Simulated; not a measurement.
SiH3Cl and related structures: several calculations on one system

## 1. Relaxation

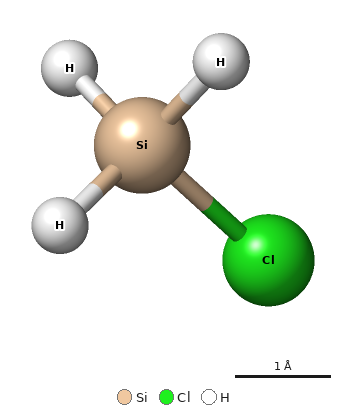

Starting structure of SiH3Cl. The picture is a ball-and-stick view, seen from a free direction.



All numbers below come from RKS PBE0-D4/def2-TZVP.

Input
```yaml
crystal:
  periodic: [false, false, false]
  atoms:
    - {symbol: Si, position_ang: [-0.770988, 1.769177, -0.363378]}
    - {symbol: Cl, position_ang: [1.263807, 1.832123, -0.736724]}
    - {symbol: H, position_ang: [-1.456651, 1.143215, -1.511262]}
    - {symbol: H, position_ang: [-1.007744, 1.052175, 0.906857]}
    - {symbol: H, position_ang: [-1.199981, 3.182280, -0.224587]}
basis:
  gaussian: {orbitals: def2-TZVP}
hamiltonian: {xc: pbe0, dispersion: d4}
relax: {f_tol: 0.005, max_steps: 200}
```

Run as
```bash
dft run in.yaml --threads 4 --pin off --events-out ev --progress --plain --max-ram 9574MiB
```

### Predict the outcome.

The largest move after the best rigid fit is that of Si1, 0.028 Å. By element the largest moves are Si 0.028 Å, H 0.026 Å, Cl 0.023 Å. Among the contacts that change: Si1–Cl2 2.070 → 2.054 Å, Si1–H3 1.476 → 1.481 Å. Bond angles that change, for instance: Cl2–Si1–H5 105.8° → 108.5°, H3–Si1–H4 112.8° → 110.4°. Over 3 geometry steps the energy falls by 0.24 kcal/mol. The largest force component goes from 0.41 to 0.00055 eV/Å.

Step by step:

```csv
step,"E − E(0), kcal/mol","largest force component, eV/Å"
0,0.00,0.4148
1,-0.21,0.0716
2,-0.24,0.0095
3,-0.24,0.0006
```

Final geometry:

```xyz
5

Si   -0.7606    1.7949   -0.3624
Cl    1.2584    1.8094   -0.7369
H    -1.4450    1.1365   -1.4985
H    -1.0012    1.0436    0.8908
H    -1.2231    3.1946   -0.2221
```

## 2. Relaxation

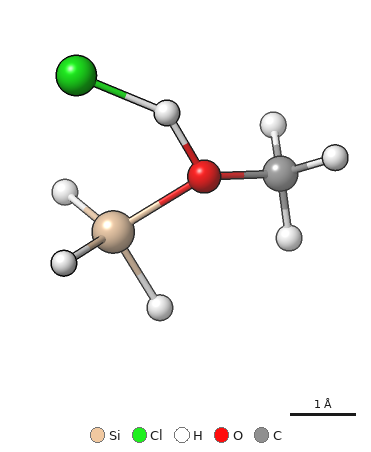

CH7ClOSi (started from a transition state, displaced along its imaginary mode), before the relaxation. A ball-and-stick model, seen at a tilt.

Method: RKS PBE0-D4/def2-TZVP.

Input
```yaml
crystal:
  periodic: [false, false, false]
  atoms:
    - {symbol: Si, position_ang: [-0.779723, 1.024853, -0.187790]}
    - {symbol: Cl, position_ang: [1.369110, 1.348329, -1.829970]}
    - {symbol: H, position_ang: [-1.409340, 0.663029, -1.479633]}
    - {symbol: H, position_ang: [-1.696381, 0.533785, 0.875298]}
    - {symbol: H, position_ang: [-0.508158, 2.455018, 0.092903]}
    - {symbol: H, position_ang: [1.221147, 0.337007, -0.668994]}
    - {symbol: O, position_ang: [0.520506, 0.014239, 0.244419]}
    - {symbol: C, position_ang: [0.352556, -1.347824, 0.655468]}
    - {symbol: H, position_ang: [0.246964, -2.000943, -0.217564]}
    - {symbol: H, position_ang: [1.229179, -1.633412, 1.238485]}
    - {symbol: H, position_ang: [-0.545860, -1.394181, 1.277478]}
basis:
  gaussian: {orbitals: def2-TZVP}
hamiltonian: {xc: pbe0, dispersion: d4}
relax: {f_tol: 0.005, max_steps: 200}
```

Launched with:
```bash
dft run in.yaml --threads 4 --pin off --events-out ev --progress --plain --max-ram 9574MiB
```

Question: Where does the relaxation end?

Answer: The energy falls by 15.1 kcal/mol in 29 accepted moves (31 points after the start). Largest force component: 0.88 eV/Å at the start, 0.0011 eV/Å at the end. The line search rejected the trial steps at points 7, 24 of the run, counted from 0. The forces were under the threshold at step 25 (counted from 0), but the run went on from there. The largest move after the best rigid fit is that of Cl2, 1.86 Å. By element the largest moves are Cl 1.86 Å, H 1.09 Å, Si 0.51 Å, O 0.45 Å, C 0.28 Å. Some distances before and after: Si1–Cl2 2.724 → 4.308 Å, Si1–H6 2.170 → 3.052 Å, H6–O7 1.196 → 1.759 Å, Cl2–H6 1.547 → 1.306 Å. Bonds break, among them: H6–O7 (1.20 → 1.76 Å). Bond angles that change, for instance: H4–Si1–O7 95.4° → 109.9°, H3–Si1–H5 118.6° → 111.3°, H5–Si1–O7 112.6° → 105.7°. Among other motions, groups turn about O7–C8 by about 20°, Si1–O7 by about 20°.

Step by step:

```csv
step,"E − E(0), kcal/mol","largest force component, eV/Å",note
0,0.00,0.8809,
1,-2.30,0.6165,
2,-4.79,0.9302,
3,-7.72,1.1962,
4,-11.71,1.3052,
5,-12.51,1.4333,
6,-13.77,0.5108,
7,-12.54,1.1060,rejected
8,-14.08,0.3255,
9,-14.36,0.0587,
10,-14.44,0.0730,
11,-14.61,0.1269,
12,-14.65,0.2296,
13,-14.73,0.1308,
14,-14.83,0.0675,
16,-14.93,0.0652,
17,-14.98,0.0333,
18,-15.01,0.1117,
19,-15.04,0.0982,
20,-15.07,0.0699,
21,-15.08,0.0598,
22,-15.09,0.0535,
23,-15.10,0.0516,
24,-14.97,0.3839,rejected
25,-15.11,0.0048,
27,-15.11,0.0143,
28,-15.11,0.0071,
29,-15.11,0.0044,
30,-15.11,0.0027,
31,-15.11,0.0011,
```

The structure at the end:

```xyz
11

Si   -1.2568    0.8860   -0.0906
Cl    2.9675    1.0333   -0.9251
H    -2.2238    0.1574   -0.9535
H    -1.8146    0.9748    1.2846
H    -0.9575    2.2275   -0.6349
H     1.7509    0.7072   -0.5795
O     0.1910    0.0811   -0.0619
C     0.3039   -1.2535    0.4008
H    -0.3114   -1.9295   -0.2011
H     1.3483   -1.5541    0.3113
H     0.0024   -1.3303    1.4500
```

After the run, drawn alike:

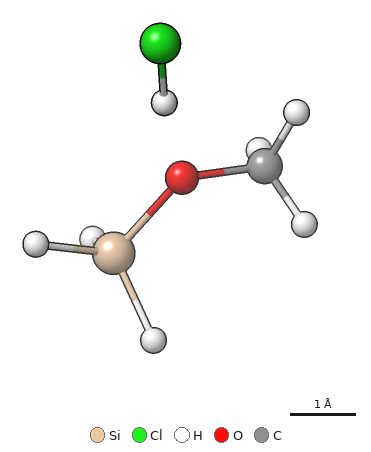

## 3. Reaction

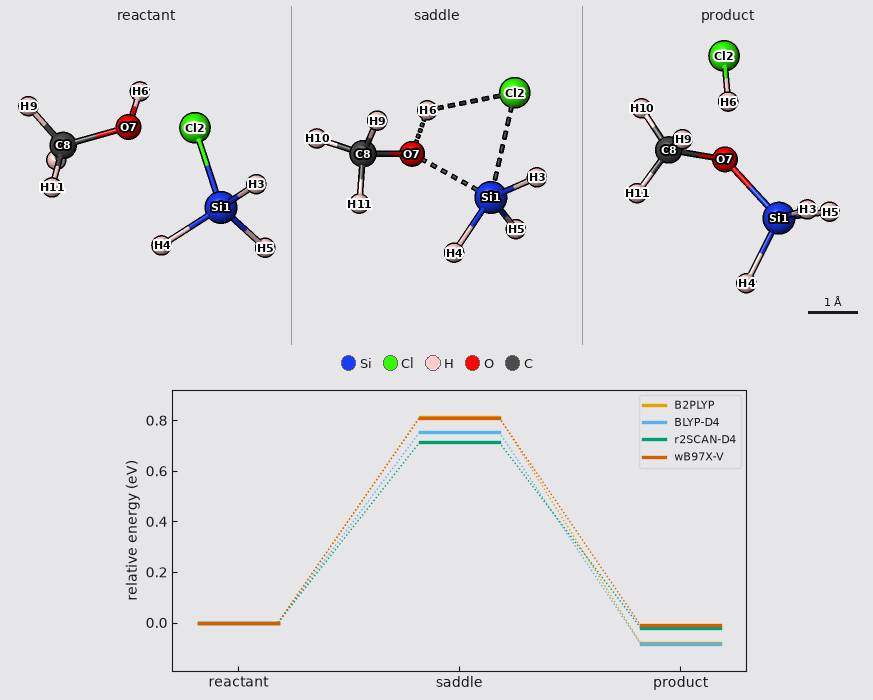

A reaction step of CH$_{7}$ClOSi, with its energy diagram. The picture is a ball-and-stick view, seen from a free direction. Dashed sticks mark bonds that form or break.

Stationary points at PBE0-D4/def2-TZVP, single-point energies with B2PLYP, BLYP-D4, r2SCAN-D4, wB97X-V (def2-TZVPP where no basis is named). The energies are electronic, without zero-point or thermal terms, and both ends are the minima reached downhill from the saddle, with any fragments still in contact.

Q: What happens, and what does it cost?

A: Counted by bonded pieces, the reactant holds CH₄O + SiH₃Cl and the product holds CH₆OSi + HCl. From the reactant over the saddle to the product, bonds form: Si1–O7 (3.08 → 1.84 → 1.66 Å), Cl2–H6 (2.73 → 1.92 → 1.31 Å). Bonds break: Si1–Cl2 (2.07 → 2.44 → 4.31 Å), H6–O7 (0.96 → 1.01 → 1.76 Å). The saddle has one imaginary mode, 84i cm⁻¹. With B2PLYP the barrier is 0.81 eV from the reactant and 0.89 eV from the product, and the product lies 0.08 eV below the reactant.

| level | barrier from the reactant (eV) | barrier from the product (eV) | the product less the reactant (eV) |
| --- | --- | --- | --- |
| B2PLYP | 0.81 | 0.89 | −0.08 |
| BLYP-D4 | 0.75 | 0.84 | −0.08 |
| r2SCAN-D4 | 0.71 | 0.73 | −0.02 |
| wB97X-V | 0.81 | 0.82 | −0.01 |

Limits of the set-up: the start holds two separate molecules, 2.7 Å apart at their closest, whose relative position is a soft coordinate.

## 4. Reaction

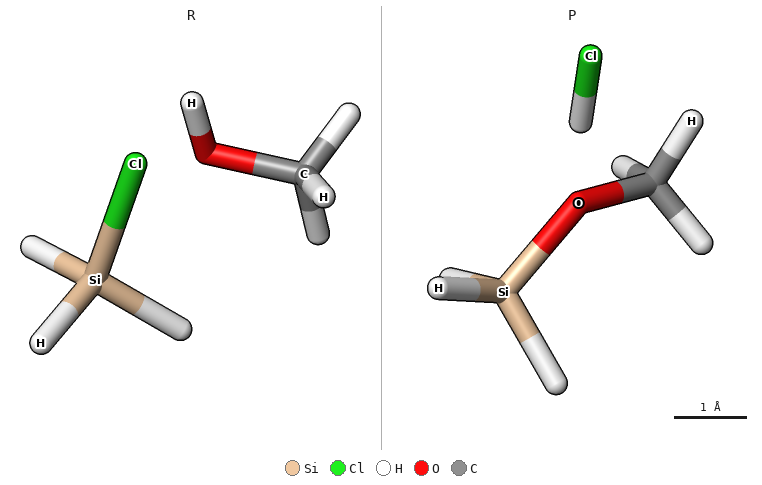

Reactant (R) and product (P) of one elementary step of CH$_{7}$ClOSi. Style: stick. Shown at a tilt.

Stationary points at PBE0-D4/def2-TZVP, single-point energies with CCSD(T)/CBS, CCSD(T), RPA@PBE, wB97X-V, BHLYP-D4, SPW92 (LDA) (def2-TZVPP where no basis is named). The energies are electronic, without zero-point or thermal terms, and both ends are the minima reached downhill from the saddle, with any fragments still in contact. CCSD(T)/CBS stands for a frozen-core estimate: MP2 correlation extrapolated from def2-TZVPP and def2-QZVPP, CCSD(T) minus MP2 from the smaller set.

> Predict the saddle point between them and the barrier.

Counted by bonded pieces, R holds CH₄O + SiH₃Cl and P holds CH₆OSi + HCl. From R over the saddle to P, bonds form: O–Si (3.08 → 1.84 → 1.66 Å), Cl–H (2.73 → 1.92 → 1.31 Å). Bonds break: Cl–Si (2.07 → 2.44 → 4.31 Å), H–O (0.96 → 1.01 → 1.76 Å). The saddle has one imaginary mode, 84i cm⁻¹. With CCSD(T)/CBS the barrier is 75.7 kJ/mol from R and 78.8 kJ/mol from P, and P lies 3.1 kJ/mol below R.

```csv
level,barrier from R (kJ/mol),barrier from P (kJ/mol),P less R (kJ/mol)
CCSD(T)/CBS,75.7,78.8,−3.1
CCSD(T),80.0,86.4,−6.4
RPA@PBE,84.1,91.3,−7.3
wB97X-V,78.2,79.2,−1.1
BHLYP-D4,81.4,87.2,−5.9
SPW92 (LDA),35.2,44.9,−9.7
```

Against CCSD(T)/CBS, wB97X-V comes closest on the barrier from R (+2.5 kJ/mol) and SPW92 (LDA) misses most (−40.5 kJ/mol).

The saddle point in the same view, with dashed sticks for the bonds that form or break:

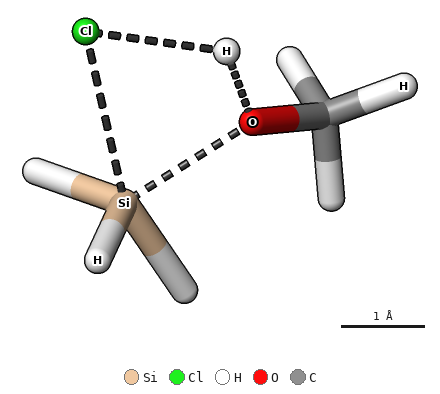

Limits of the set-up: the start holds two separate molecules, 2.7 Å apart at their closest, whose relative position is a soft coordinate.

## 5. Path

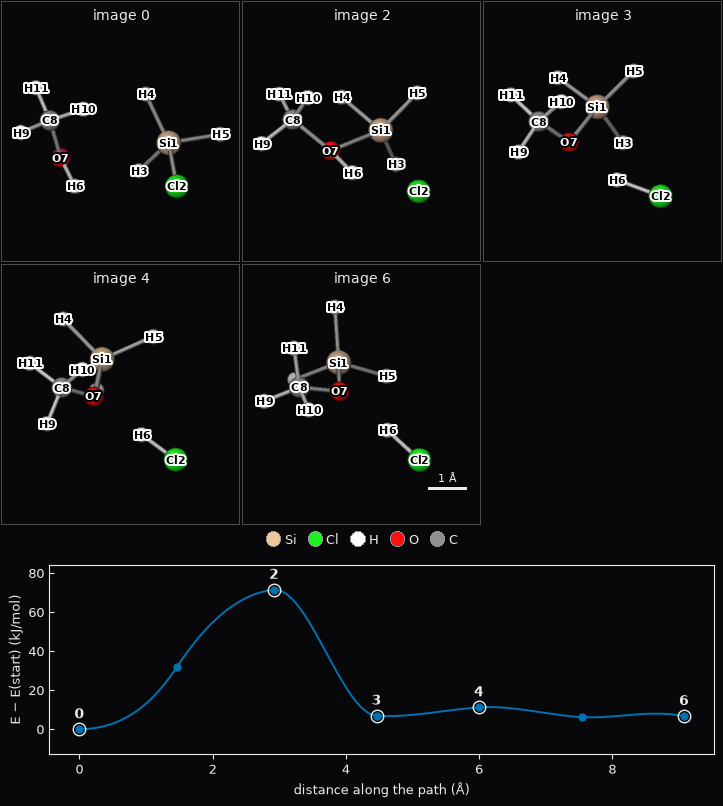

NEB run on CH7ClOSi, made up at the start of SiH3Cl and CH$_{4}$O. Images are numbered from 0 (start) to 6 (end). Style: ball-and-stick. Shown at a tilt.

Level of theory: RKS PBE0-D4/def2-SVP. Settings: 5 movable images; climbing image.

**Describe the mechanism and the energy profile.**

The path has more than one stage, and so few images may leave a stage unresolved. Breaking: H6–O7 (0.96 → 1.03 at the top → 1.76 Å), Si1–Cl2 (2.07 → 2.48 at the top → 4.31 Å). Forming: Cl2–H6 (2.73 → 1.85 at the top → 1.31 Å), Si1–O7 (3.08 → 1.87 at the top → 1.66 Å). The energy climbs by 71.5 kJ/mol to image 2 and then falls by 64.7 kJ/mol, so the end point sits at +6.7 kJ/mol. The profile has 2 maxima (images 2, 4) with a dip at image 3 (+7.0 kJ/mol), so the process runs in steps. The band converged in 28 iterations. The largest component of the band force went from 3.6 to 0.041 eV/Å. The climbing image converged on the top of the path. The largest force component is 0.64 eV/Å at the start and 0.73 eV/Å at the end; unless such forces sit on atoms held in place, that end is no minimum, and the barrier measured from it can be far off.

Limits of the set-up: the start holds two separate molecules, 2.7 Å apart at their closest, whose relative position is a soft coordinate.

Cost: 3.3 min on 4 threads of Arm Neoverse V2 (shared host).
